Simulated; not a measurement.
# The Ga2S2 monolayer under a gate

How does the Ga2S2 monolayer take up charge from its gate?

Program: an electronic-structure code. Level of theory: plane-wave DFT, PBE-D3(BJ), built-in PAW. Results are calculated unless marked as measured.

## Step 1: The structure

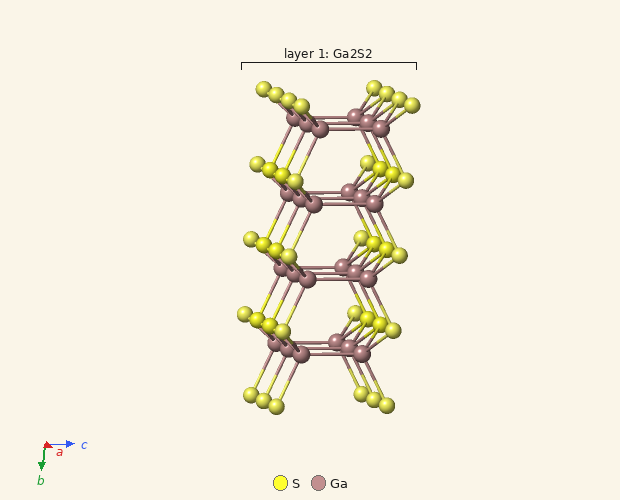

The cell as given, from the side, with the c axis across the page (sulfur yellow, gallium pink). 2×3×1 cells are drawn. Some periodic images of atoms are drawn too.

The cell holds 4 atoms: 2 S and 2 Ga. Its edges and angles: a = 3.588 Å, b = 3.588 Å, c = 39.839 Å, α = 90.0°, β = 90.0°, γ = 120.0°. Vacuum lies along c.

## Step 2: Relaxing the slab

The starting cell is a guess, so the in-plane lattice and the atoms are relaxed first, with the slab cut off from its images along the normal.

File input.yaml:

```yaml
crystal:
  lattice:
    - [3.588, 0.0, 0.0]
    - [-1.794, 3.1072991488, 0.0]
    - [0.0, 0.0, 39.83875161]
  atoms:
    - { symbol: S, position: [0.3333333333, 0.6666666667, 0.4442910303] }
    - { symbol: Ga, position: [0.0, 0.0, 0.4693765504] }
    - { symbol: Ga, position: [0.0, 0.0, 0.5306234496] }
    - { symbol: S, position: [0.3333333333, 0.6666666667, 0.5557089697] }
  periodic: [true, true, false]
kpoints:
  mp_grid: { grid: [12, 12, 1] }
hamiltonian:
  xc: pbe
  dispersion: d3bj
scf:
  occupations: { method: fermi_dirac, width: 0.05 }
  convergence: { dr2_threshold: 1.0e-09 }
relax:
  f_tol: 0.004
  max_steps: 90
  cell: {}
output:
  write_potential: true
  write_density: true
  volumetric_format: npy
```

The run is started by

```console
> dft run input.yaml --threads 4 --pin off --max-ram 16384MiB --backend cpu --events-out ev --progress --plain --runs-dir out
```

Numbers of over 12 decimals in the logs are rounded to 6 here.

The program printed:

```text
Warning: relax.cell: scf.convergence.dr2_threshold = 1e-9 eV is looser than the 1.91867183581e-10 eV advised for a relaxation that steers and ends on the stress (1e-10 eV for each atom of the cell: 4, times the square of relax.cell.stress_2d_tol = 0.05 N/m over 14.4 Å (the atoms' height at the walk's start and 5 Å past either face), 3.463e-2 GPa, over a crystal's default 0.05). What an SCF threshold leaves in a stress goes as its square root, and in the free energy as the threshold itself, and one threshold admits the most on a small cell: [figures from the program's tests cut] Set scf.convergence.dr2_threshold to 1.91867183581e-10 eV or tighter. [rest of the remark cut]
Engine: dft, aarch64-unknown-linux-gnu
Pseudopotentials: kind: paw
Pseudopotential: S, paw, valence charge 6, recommended cutoff 420 eV (normal), S.paw
Pseudopotential: Ga, paw, valence charge 13, recommended cutoff 420 eV (normal), Ga.paw
Functional definition: PBE
  parameter kappa = 0.804
  parameter beta = 0.066725
  exchange = pbe_x(kappa = kappa, mu = beta*pi^2/3)
  correlation = pbe_c(beta = beta)
Crystal: 4 atoms, lattice volume = 444.162 Å³
Basis set: ecut = 420 eV, 8527 PW (Γ), exchange–correlation on 48×48×540 points (8 copies of the dense FFT grid, shifted against one another)
Bands: 23, of which v1, the nominal top of the filled ones, is band 19 counted from 1 (18 counted from 0)
Symmetry: 12 space group operations
Space group: P-6m2 (ITA 187), of the structure as read, at distance tolerance 7.6e-5 Å
k-points: 19 of 144 (time reversal used)
Non-local potential: S, projectors of the file, l = 0: 2, l = 1: 2, l = 2: 2
Non-local potential: Ga, projectors of the file, l = 0: 2, l = 1: 2, l = 2: 3, l = 3: 1
PAW form: soft (Blöchl's): semilocal exchange-correlation on the pseudo side does not see the compensation charge
PAW one-centre angular grid: S, 110 points (default); XC on 64 Gauss nodes
PAW one-centre angular grid: Ga, 590 points (default); XC on 64 Gauss nodes
Initial density: superposition of atomic densities (neutral atoms: chi_scale 0, normalization atom), corrected by the library's trained network
Initial wavefunctions: pseudopotential atomic-orbital guess
Functional: x = pbe(κ = 0.804, μ = 0.219515), c = pbe(β = 0.066725)
SCF iter   1: F=—  HF=-9373.543439 eV  |F-HF|=—  |Δ(HF+E_count)|=         —  Δρ=8.86e-4  dr2=5.69e-3  ethr=1.77e-3  ⟨swp⟩=10.9  Hψ=3054  notcnv=0
preconditioner: auto → Resta (q_TF=auto, 1.811 Å⁻¹)  ε∞=1.6  [insulator: Δε(μ)=2.273 eV  Ē_g=14.325 eV  σ=0.050 eV  W_gap=1.00  n_scr=22 (ndim 8)  ℏωp=10.9 eV  f_vac=0.790  D(μ)=0.00/eV (n_scr^D=0)  ε∞_Penn≈1.6  vacuum switching on, ρ_ref=1.5e-2 e/Å³]
SCF iter   2: F=—  HF=-9373.543915 eV  |F-HF|=—  |Δ(HF+E_count)|=   4.76e-4  Δρ=3.53e-4  dr2=1.60e-3  ethr=1.50e-5  ⟨swp⟩=3.2  Hψ=1289  notcnv=0
SCF iter   3: F=—  HF=-9373.543972 eV  |F-HF|=—  |Δ(HF+E_count)|=   5.71e-5  Δρ=2.02e-4  dr2=1.50e-4  ethr=4.22e-6  ⟨swp⟩=3.6  Hψ=903  notcnv=0
SCF iter   4: F=—  HF=-9373.544445 eV  |F-HF|=—  |Δ(HF+E_count)|=   4.73e-4  Δρ=7.06e-5  dr2=1.57e-5  ethr=3.94e-7  ⟨swp⟩=3.5  Hψ=958  notcnv=0
SCF iter   5: F=—  HF=-9373.544602 eV  |F-HF|=—  |Δ(HF+E_count)|=   1.56e-4  Δρ=1.75e-5  dr2=1.06e-6  ethr=4.13e-8  ⟨swp⟩=3.2  Hψ=929  notcnv=0
SCF iter   6: F=—  HF=-9373.544615 eV  |F-HF|=—  |Δ(HF+E_count)|=   1.35e-5  Δρ=5.26e-6  dr2=1.29e-7  ethr=2.78e-9  ⟨swp⟩=2.8  Hψ=1035  notcnv=0
SCF iter   7: F=—  HF=-9373.544615 eV  |F-HF|=—  |Δ(HF+E_count)|=   7.51e-8  Δρ=1.60e-6  dr2=8.98e-9  ethr=3.39e-10  ⟨swp⟩=2.6  Hψ=937  notcnv=0
SCF iter   8: F=—  HF=-9373.544615 eV  |F-HF|=—  |Δ(HF+E_count)|=   1.19e-7  Δρ=4.60e-7  dr2=1.14e-9  ethr=2.63e-12  ⟨swp⟩=12.1  Hψ=3893  notcnv=0
SCF iter   9: F=-9373.544615 eV  HF=-9373.544615 eV  |F-HF|=4.71e-10  |Δ(HF+E_count)|=   4.91e-9  Δρ=7.57e-8  dr2=2.21e-11  ethr=2.63e-12  ⟨swp⟩=9.3  Hψ=2985  notcnv=0
SCF 1 converged in 9 iterations: F = -9373.544615 eV  dr2 = 2.21e-11
  greatest PAW one-centre occupation: 0.994 electrons in one spin orbital (limit 2), on the Ga atom at site 2 (counted from 0), in its partial waves of l = 2
relax step   1: F+E_penalty+E_count = -9373.54461517 eV  Δ(F+E_penalty+E_count) = +0.000e0 eV  max|allowed force component| = 8.357e-1 eV/Å  Δτ_max = 0.0000 Å  P = +2.402 N/m  Ω = 444.162 Å³  fix = [c, alpha, beta]  reactions: c +0.000 N/m  (9 SCF iters, accepted)
Crystal: 4 atoms, lattice volume = 439.226 Å³
Basis set: ecut = 420 eV, 8467 PW (Γ), exchange–correlation on 48×48×540 points (8 copies of the dense FFT grid, shifted against one another)
Initial density: handed on by an earlier stage of this run
Initial wavefunctions: those handed on with the density
iter 1 solved again at ethr=1.12e-4 eV; its pass at ethr=3.10e-3 eV (dr2=4.26e-2 eV) is discarded
SCF iter   1: F=—  HF=-9373.629958 eV  |F-HF|=—  |Δ(HF+E_count)|=         —  Δρ=2.27e-3  dr2=3.89e-2  ethr=1.12e-4  ⟨swp⟩=2.3  Hψ=3247  notcnv=0
preconditioner: auto → Resta (q_TF=auto, 1.814 Å⁻¹)  ε∞=1.6  [insulator: Δε(μ)=2.587 eV  Ē_g=14.154 eV  σ=0.050 eV  W_gap=1.00  n_scr=22 (ndim 8)  ℏωp=10.9 eV  f_vac=0.786  D(μ)=0.00/eV (n_scr^D=0)  ε∞_Penn≈1.6  vacuum switching on, ρ_ref=1.5e-2 e/Å³]
SCF iter   2: F=—  HF=-9373.623348 eV  |F-HF|=—  |Δ(HF+E_count)|=   6.61e-3  Δρ=1.13e-3  dr2=1.18e-2  ethr=1.02e-4  ⟨swp⟩=4.2  Hψ=976  notcnv=0
SCF iter   3: F=—  HF=-9373.621247 eV  |F-HF|=—  |Δ(HF+E_count)|=   2.10e-3  Δρ=6.73e-4  dr2=2.01e-3  ethr=3.11e-5  ⟨swp⟩=3.3  Hψ=824  notcnv=0
SCF iter   4: F=—  HF=-9373.620936 eV  |F-HF|=—  |Δ(HF+E_count)|=   3.11e-4  Δρ=2.60e-4  dr2=2.50e-4  ethr=5.30e-6  ⟨swp⟩=2.3  Hψ=790  notcnv=0
SCF iter   5: F=—  HF=-9373.620910 eV  |F-HF|=—  |Δ(HF+E_count)|=   2.61e-5  Δρ=5.23e-5  dr2=7.89e-6  ethr=6.57e-7  ⟨swp⟩=2.9  Hψ=930  notcnv=0
SCF iter   6: F=—  HF=-9373.620924 eV  |F-HF|=—  |Δ(HF+E_count)|=   1.41e-5  Δρ=1.06e-5  dr2=3.78e-7  ethr=2.08e-8  ⟨swp⟩=3.0  Hψ=1058  notcnv=0
SCF iter   7: F=—  HF=-9373.620937 eV  |F-HF|=—  |Δ(HF+E_count)|=   1.28e-5  Δρ=2.12e-6  dr2=1.95e-8  ethr=9.95e-10  ⟨swp⟩=2.3  Hψ=888  notcnv=0
SCF iter   8: F=—  HF=-9373.620937 eV  |F-HF|=—  |Δ(HF+E_count)|=   1.14e-9  Δρ=4.58e-7  dr2=1.06e-9  ethr=5.13e-11  ⟨swp⟩=2.9  Hψ=1088  notcnv=0
SCF iter   9: F=-9373.620937 eV  HF=-9373.620937 eV  |F-HF|=2.18e-11  |Δ(HF+E_count)|=  8.53e-10  Δρ=1.30e-7  dr2=6.55e-11  ethr=2.63e-12  ⟨swp⟩=10.2  Hψ=3274  notcnv=0
SCF 2 converged in 9 iterations: F = -9373.620937 eV  dr2 = 6.55e-11
  greatest PAW one-centre occupation: 0.995 electrons in one spin orbital (limit 2), on the Ga atom at site 2 (counted from 0), in its partial waves of l = 2
relax step   2: F+E_penalty+E_count = -9373.62093688 eV  Δ(F+E_penalty+E_count) = -7.632e-2 eV  max|allowed force component| = 1.184e-1 eV/Å  Δτ_max = 0.1027 Å  P = +0.918 N/m  Ω = 439.226 Å³  energy of the carried Pulay correction = +2.003e-4 eV  fix = [c, alpha, beta]  reactions: c +0.000 N/m  (9 SCF iters, accepted)
Crystal: 4 atoms, lattice volume = 442.866 Å³
iter 1 solved again at ethr=8.28e-7 eV; its pass at ethr=3.10e-3 eV (dr2=3.15e-4 eV) is discarded
SCF iter   1: F=—  HF=-9373.624394 eV  |F-HF|=—  |Δ(HF+E_count)|=         —  Δρ=2.10e-4  dr2=2.61e-4  ethr=8.28e-7  ⟨swp⟩=3.9  Hψ=3624  notcnv=0
preconditioner: auto → Resta (q_TF=auto, 1.812 Å⁻¹)  ε∞=1.6  [insulator: Δε(μ)=2.561 eV  Ē_g=14.128 eV  σ=0.050 eV  W_gap=1.00  n_scr=22 (ndim 8)  ℏωp=10.9 eV  f_vac=0.787  D(μ)=0.00/eV (n_scr^D=0)  ε∞_Penn≈1.6  vacuum switching on, ρ_ref=1.4e-2 e/Å³]
SCF iter   2: F=—  HF=-9373.624330 eV  |F-HF|=—  |Δ(HF+E_count)|=   6.36e-5  Δρ=9.16e-5  dr2=3.34e-5  ethr=6.87e-7  ⟨swp⟩=2.1  Hψ=582  notcnv=0
SCF iter   3: F=—  HF=-9373.624347 eV  |F-HF|=—  |Δ(HF+E_count)|=   1.74e-5  Δρ=3.45e-5  dr2=1.73e-5  ethr=8.79e-8  ⟨swp⟩=2.9  Hψ=899  notcnv=0
SCF iter   4: F=—  HF=-9373.624347 eV  |F-HF|=—  |Δ(HF+E_count)|=   4.20e-7  Δρ=1.68e-5  dr2=1.92e-6  ethr=4.56e-8  ⟨swp⟩=2.6  Hψ=612  notcnv=0
SCF iter   5: F=—  HF=-9373.624362 eV  |F-HF|=—  |Δ(HF+E_count)|=   1.53e-5  Δρ=4.43e-6  dr2=6.73e-8  ethr=5.05e-9  ⟨swp⟩=3.2  Hψ=905  notcnv=0
SCF iter   6: F=—  HF=-9373.624362 eV  |F-HF|=—  |Δ(HF+E_count)|=   6.96e-8  Δρ=1.44e-6  dr2=6.60e-9  ethr=1.77e-10  ⟨swp⟩=3.5  Hψ=1016  notcnv=0
SCF iter   7: F=-9373.624362 eV  HF=-9373.624362 eV  |F-HF|=4.80e-10  |Δ(HF+E_count)|=   5.50e-9  Δρ=3.64e-7  dr2=4.69e-10  ethr=2.63e-12  ⟨swp⟩=10.7  Hψ=3679  notcnv=0
SCF 3 converged in 7 iterations: F = -9373.624362 eV  dr2 = 4.69e-10
  greatest PAW one-centre occupation: 0.995 electrons in one spin orbital (limit 2), on the Ga atom at site 1 (counted from 0), in its partial waves of l = 2
relax step   3: F+E_penalty+E_count = -9373.62436226 eV  Δ(F+E_penalty+E_count) = -3.425e-3 eV  max|allowed force component| = 2.174e-2 eV/Å  Δτ_max = 0.0024 Å  P = +0.301 N/m  Ω = 442.866 Å³  energy of the carried Pulay correction = +5.238e-5 eV  fix = [c, alpha, beta]  reactions: c +0.000 N/m  (7 SCF iters, accepted)
[...]
relax step   4: F+E_penalty+E_count = -9373.62469999 eV  Δ(F+E_penalty+E_count) = -3.377e-4 eV  max|allowed force component| = 2.148e-2 eV/Å  Δτ_max = 0.0014 Å  P = -0.011 N/m  Ω = 445.120 Å³  energy of the carried Pulay correction = -3.862e-5 eV  fix = [c, alpha, beta]  reactions: c -0.000 N/m  (7 SCF iters, accepted)
[...]
relax step   5: F+E_penalty+E_count = -9373.62473820 eV  Δ(F+E_penalty+E_count) = -3.821e-5 eV  max|allowed force component| = 1.552e-3 eV/Å  Δτ_max = 0.0014 Å  P = +0.001 N/m  Ω = 444.979 Å³  energy of the carried Pulay correction = -3.296e-5 eV  fix = [c, alpha, beta]  reactions: c +0.000 N/m  (6 SCF iters, accepted)
Basis set: ecut = 420 eV, 8557 PW (Γ), exchange–correlation on 50×50×540 points (8 copies of the dense FFT grid, shifted against one another)
Initial wavefunctions: pseudopotential atomic-orbital guess (no wavefunctions were taken with the density)
iter 1 solved again at ethr=1.67e-7 eV; its pass at ethr=3.10e-3 eV (dr2=6.36e-5 eV) is discarded
SCF iter   1: F=—  HF=-9373.623374 eV  |F-HF|=—  |Δ(HF+E_count)|=         —  Δρ=4.63e-5  dr2=2.01e-7  ethr=1.67e-7  ⟨swp⟩=5.7  Hψ=5121  notcnv=0
preconditioner: auto → Resta (q_TF=auto, 1.811 Å⁻¹)  ε∞=1.6  [insulator: Δε(μ)=2.542 eV  Ē_g=14.117 eV  σ=0.050 eV  W_gap=1.00  n_scr=22 (ndim 8)  ℏωp=10.9 eV  f_vac=0.787  D(μ)=0.00/eV (n_scr^D=0)  ε∞_Penn≈1.6  vacuum switching on, ρ_ref=1.4e-2 e/Å³]
SCF iter   2: F=—  HF=-9373.624256 eV  |F-HF|=—  |Δ(HF+E_count)|=   8.82e-4  Δρ=2.32e-5  dr2=5.06e-8  ethr=5.29e-10  ⟨swp⟩=3.8  Hψ=1218  notcnv=0
SCF iter   3: F=—  HF=-9373.624758 eV  |F-HF|=—  |Δ(HF+E_count)|=   5.02e-4  Δρ=2.31e-6  dr2=2.27e-8  ethr=1.33e-10  ⟨swp⟩=3.0  Hψ=890  notcnv=0
SCF iter   4: F=-9373.624766 eV  HF=-9373.624765 eV  |F-HF|=4.99e-7  |Δ(HF+E_count)|=   7.36e-6  Δρ=4.33e-7  dr2=7.46e-10  ethr=2.63e-12  ⟨swp⟩=14.4  Hψ=4757  notcnv=0
SCF 6 converged in 4 iterations: F = -9373.624766 eV  dr2 = 7.46e-10
relax step   6: F+E_penalty+E_count = -9373.62476556 eV  Δ(F+E_penalty+E_count) = -2.736e-5 eV  max|allowed force component| = 1.553e-3 eV/Å  Δτ_max = 0.0000 Å  P = +0.000 N/m  Ω = 444.979 Å³  fix = [c, alpha, beta]  reactions: c +0.000 N/m  stress off target by 1.67e-4 N/m on what of the cell is left free  SCF on the basis re-selected at this cell (its energy is not comparable with the rows above)  (4 SCF iters)
basis re-selected at this cell: Δ(F+E_penalty+E_count) = -2.736e-5 eV, ΔP = -0.001 N/m vs the last step (what re-selecting the basis moved, of the pressure what is left beyond the Pulay correction that the steps carried, after the strain that the cell walked since its last selection, with what the two solves' SCF thresholds leave and, on support functions, any second-order correction that the steps lacked; it is no measure of the basis error at this ecutwfc). The dense FFT grid was sized anew with the basis: this SCF ran on 25×25×270 points, the steps before it on 24×24×270, so part of this shift can come from that change (see relax.cell in the input reference). [rest of the remark cut]
WARN: The output density's exchange-correlation potential varies sharply where the density is thin. Do not read a vacuum level from v_tot or v_xc, or from such a field of the output density. On a cell that repeats whose density bears no net charge and no dipole along the vacuum's axis use v_es (v_loc + v_h of the components); under efield.dipole_correction with no amplitude use v_es + v_field, which holds any externa [...]
SCF converged after 4 iterations
Free energy (F): -9373.624766 eV
Harris-Foulkes:  -9373.624765 eV  (|F-HF|=4.99e-7)
Internal energy: -9373.624766 eV  (E = F + TS)
E sigma→0 (E₀):  -9373.624766 eV
Fermi energy:    -4.965057 eV
--- Per-component energies (eV) ---
  E_band       = -608.953000
  E_kinetic    = 443.771568
  E_local      = -97741.915075  (includes V_loc(G=0)·N_el)
  E_nonlocal   = 907.604686
  E_hartree    = 48452.645085
  E_xc         = -331.517807
  E_vxc        = -289.641849  (∫ρ·V_xc dr)
  E_paw        = -5179.312961  (= ΣΔE_a)
  E_vpaw       = -834.066421  (= ΣTr[D̂ρ^β])
  E_aug_tail   = -0.000219  (compensation charges beyond the density's cutoff)
  E_ewald      = 44075.939565
  E_disp       = -0.839607  (pairwise vdW)
  E_smearing   = -0.000000  (= −TS)
  E_closure    = 0.000000  (closes the sum)
  Σ components = -9373.624766   (vs F -9373.624766, Δ=0.00e0)
--- Forces (eV/Å), atoms counted from 1 ---
  atom   1  S      0.00000000    -0.00000000    -0.00018583
  atom   2  Ga    -0.00000000     0.00000000     0.00155339
  atom   3  Ga    -0.00000000     0.00000000    -0.00155339
  atom   4  S      0.00000000    -0.00000000     0.00018583
  max |Σ_I F_I| component: 3.97e-17 eV/Å
--- 2D stress c σ (N/m, compression-positive) ---
        0.000167      -0.000000      -0.000000
       -0.000000       0.000167      -0.000000
       -0.000000      -0.000000       0.000000
  P = ½ c Tr σ = 0.0002 N/m
--- Band table (eV; the first three rows and the last of 19) ---
  k-point 0: bands = [... 15 lower, -7.0805, -6.9836, -6.9836, -6.3758, -3.6610, -2.5903, -0.8732, -0.8732]
  k-point 1: bands = [... 15 lower, -7.4647, -7.1928, -7.0832, -6.3073, -3.2631, -2.2100, -1.2121, -0.7392]
  k-point 2: bands = [... 15 lower, -8.2795, -7.4736, -7.3345, -6.2712, -2.7160, -2.3532, -0.9703, -0.4841]
  k-point 18: bands = [... 15 lower, -9.9913, -8.4468, -7.8179, -7.6194, -3.5198, -2.3748, -1.2698, -0.4685]
--- Relaxed structure (5 steps of the walk, 5 accepted, 1 SCFs on fresh bases) ---
  F+E_penalty+E_count = -9373.62476556 eV   max|allowed force component| = 1.553e-3 eV/Å   (the final SCF, on the basis selected at the relaxed cell)
  cell:  # Å, volume = 444.9792 Å³
    - [3.591300, 1.8318089721969194e-19, 0]
    - [-1.795650, 3.110157, 0]
    - [0, 0, 39.83875161]
  atoms:
    - { symbol: S, position: [0.333333, 0.666667, 0.441821] }
    - { symbol: Ga, position: [0, -3.700743415524894e-17, 0.469246] }
    - { symbol: Ga, position: [0, -3.700743415524894e-17, 0.530754] }
    - { symbol: S, position: [0.333333, 0.666667, 0.558179] }
```

The job ended after 32 s (4 threads of Arm Neoverse V1, shared host; peak memory 0.75 GiB).

Relaxation path:

```csv
step,energy less that of the first step (eV),largest force component (eV/Å),volume (Å³)
1,0.0000,0.8357,444.16
2,-0.0763,0.1184,439.23
3,-0.0797,0.0217,442.87
4,-0.0801,0.0215,445.12
5,-0.0801,0.0016,444.98
6*,-0.0802,0.0016,444.98
```

Relaxation steps marked * repeat the geometry before them on a plane-wave basis chosen anew for their cell, so energy and pressure can jump there.

The run keeps the 12 symmetry operations that it works with, so distortions that break them were not tested.

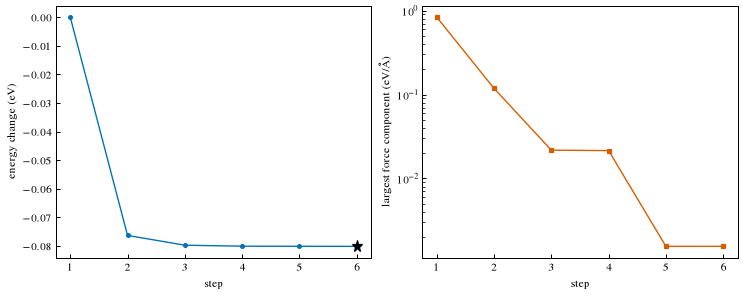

Energy and largest force along the relaxation. Stars mark steps on a basis chosen anew.

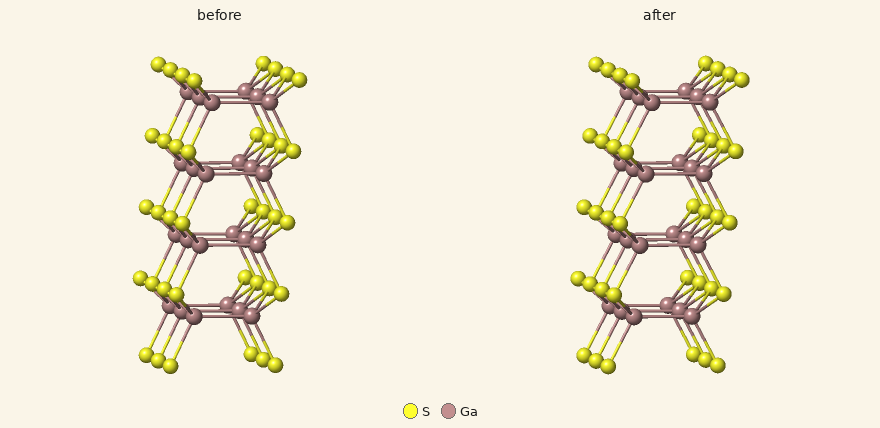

The structure before and after the relaxation, drawn at the same scale.

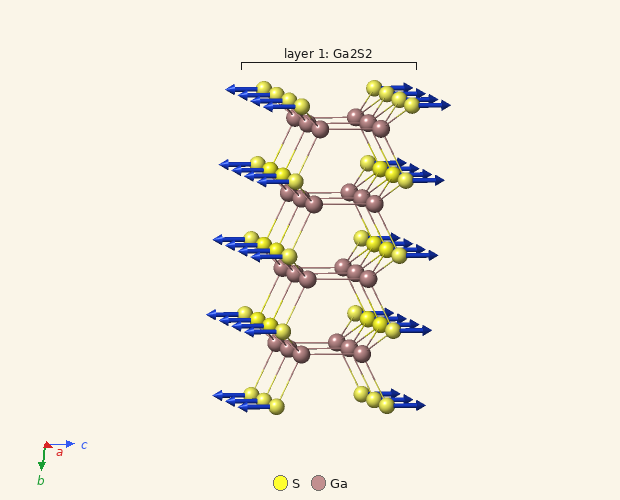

Displacements in the relaxation, exaggerated, measured against the changing cell; the longest in the cell stands for 0.10 Å. 2×3×1 cells are drawn. Some periodic images of atoms are drawn too.

```csv
cell as run,before,after,change
a (Å),3.588,3.591,+0.1 %
b (Å),3.588,3.591,+0.1 %
```

The atoms that moved most (Å, along periodic axes as changes of fractional coordinates times the final cell, across vacuum about the mean position):

```csv
atom,dx,dy,dz,length
S1,0.000,0.000,-0.098,0.098
S4,0.000,0.000,0.098,0.098
Ga2,0.000,0.000,-0.005,0.005
Ga3,0.000,0.000,0.005,0.005
```

The relaxed structure:

```cif
data_structure
_symmetry_space_group_name_H-M 'P 1'
_symmetry_Int_Tables_number 1
_cell_length_a 3.5913
_cell_length_b 3.5913
_cell_length_c 39.8388
_cell_angle_alpha 90.000
_cell_angle_beta 90.000
_cell_angle_gamma 120.000
_cell_volume 444.98
loop_
_atom_site_label
_atom_site_type_symbol
_atom_site_fract_x
_atom_site_fract_y
_atom_site_fract_z
_atom_site_occupancy
S1 S 0.33333 0.66667 0.44182 1
Ga2 Ga 0.00000 0.00000 0.46925 1
Ga3 Ga 0.00000 0.00000 0.53075 1
S4 S 0.33333 0.66667 0.55818 1
```

This step gave:

```
gap on the k-mesh : 2.542 eV
```

The lattice constant a goes from 3.588 to 3.591 Å.

(Part 1 of 3 ends here.)

[Logs are printed without paths, hosts, clocks, repeated set-up lines and the standing remarks that a program may print on its own settings, such as how far it seeks lower states.]

[Hosts, paths, dates, database ids (printed as entryN), source tags and the programs' standing remarks are cut or masked in the printed files.]

[Maps of the electrostatic potential energy from the program leave out the sawtooth potential of an applied field or a dipole correction, so their vacuum need not be flat; planar profiles and work functions include it.]
